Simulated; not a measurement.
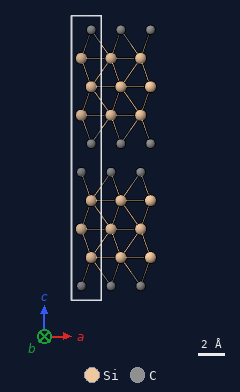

Starting structure of a crystal of Si$_{3}$C$_{2}$ (a generated structure, set up in P6_3/mmc) (coarse preliminary run). The picture is a ball-and-stick view of the cell of the calculation, repeated 3 × 1 × 1 with one cell outlined, seen along the b axis.

The calculation used DFT PBE, scalar-relativistic, plane waves, PAW.

Input
```yaml
crystal:
  lattice:
    - [2.70402172, 0.0, 0.0]
    - [-1.35201086, 2.3417515, 0.0]
    - [0.0, 0.0, 22.49358253]
  atoms:
    - { symbol: Si, position: [0.33333333, 0.66666667, 0.25] }
    - { symbol: Si, position: [0.33333333, 0.66666667, 0.65] }
    - { symbol: Si, position: [0.33333333, 0.66666667, 0.85] }
    - { symbol: Si, position: [0.66666667, 0.33333333, 0.15] }
    - { symbol: Si, position: [0.66666667, 0.33333333, 0.35] }
    - { symbol: Si, position: [0.66666667, 0.33333333, 0.75] }
    - { symbol: C, position: [0.33333333, 0.66666667, 0.05] }
    - { symbol: C, position: [0.33333333, 0.66666667, 0.45] }
    - { symbol: C, position: [0.66666667, 0.33333333, 0.55] }
    - { symbol: C, position: [0.66666667, 0.33333333, 0.95] }
basis:
  ecutwfc: 420
kpoints:
  mp_grid: { grid: [6, 6, 1] }
hamiltonian:
  xc: pbe
scf:
  occupations: { method: gaussian, width: 0.1 }
  lower_state_search: "off"
output:
  forces: true
  stress: true
  eigenvalues: true
relax:
  adjacent_minimum: "off"
  f_tol: 0.04
  max_steps: 70
  cell: { stress_tol: 0.4 }
```

Launched with:
```bash
dft run input.yaml --threads 1 --pin off --max-ram 2560MiB --backend cpu --events-out ev --progress --plain --runs-dir out
```

Q: Predict the outcome.

A: After 15 accepted moves (17 points after the start) the energy has fallen by 19.440 eV per cell of the calculation. The largest force component goes from 1.3 to 0.0031 eV/Å. The pressure goes from −12.91 to 0.01 GPa. The SCF was repeated twice at an unchanged geometry on a basis and grid sized afresh for the cell, which shifted the energy by 84.3 meV per cell of the calculation at most. The largest moves relative to the cell, 1.13 Å, are those of Si2, Si3, Si4 and Si5. Si2 goes along −c. By element the largest moves are Si 1.13 Å, C 0.55 Å. The volume changes by −4.4 %, with a = b 2.704 → 3.099 Å (+14.6 %), c 22.494 → 16.382 Å (−27.2 %). Some distances before and after: Si2–C9 2.738 → 1.790 Å, Si1–Si4 2.738 → 3.299 Å, Si1–Si1 2.704 → 3.099 Å. The space group stays P6_3/mmc (No. 194). Cost: 58 s on 1 thread of Intel(R) Xeon(R) Processor @ 2.70GHz (shared host), peak memory 0.42 GiB.

Final geometry:

```xyz
10
Lattice="3.0988 0.0000 0.0000 -1.5494 2.6836 0.0000 0.0000 0.0000 16.3816" Properties=species:S:1:pos:R:3 pbc="T T T"
Si    0.0000    1.7891    4.0954
Si    0.0000    1.7891    9.5149
Si    0.0000    1.7891   15.0575
Si    1.5494    0.8945    1.3241
Si    1.5494    0.8945    6.8667
Si    1.5494    0.8945   12.2862
C     0.0000    1.7891    1.3659
C     0.0000    1.7891    6.8249
C     1.5494    0.8945    9.5567
C     1.5494    0.8945   15.0157
```

The end point in the same view:

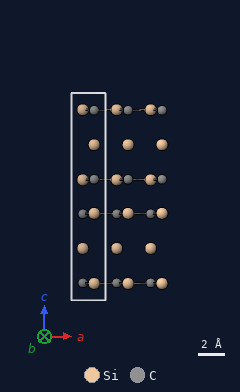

Limits of the set-up: the k-point mesh may be coarse for a cell with partly filled bands.
